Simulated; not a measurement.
# States layer by layer in MoSi₂N₄ monolayer

The density of states of MoSi₂N₄ monolayer, projected onto the atoms of each layer (PBE-D3(BJ), 60 × 60 k-points in the plane). Symbols along the top name the layers, the dashed line is the valence edge. The brightest or darkest 1 % of values share one colour.

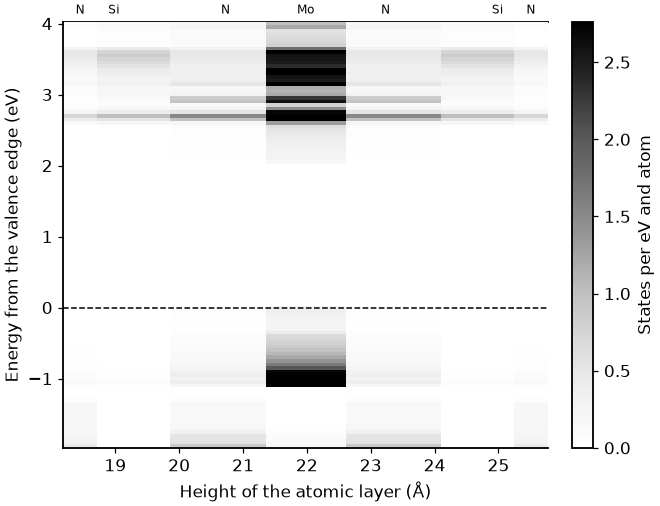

On this mesh of k-points the gap is 2.04 eV, and no layer has states in it. In the top 1 eV of the valence band the Mo layer at 22.0 Å has the most states per atom (1.10 per eV), in the lowest 1 eV of the conduction band the Mo layer at 22.0 Å (1.30). The sheet is a model: the run doesn't tell whether it can be made.

Values given without a source come from calculations.

The run (SCF, bands and DOS, PBE-D3(BJ), Si2MoN4, 7 atoms, k-mesh 60×60×1, cutoff 420 eV) took 1.9 min on 4 threads of Intel Xeon Platinum 8375C at 2.90GHz (Ice Lake), shared host.
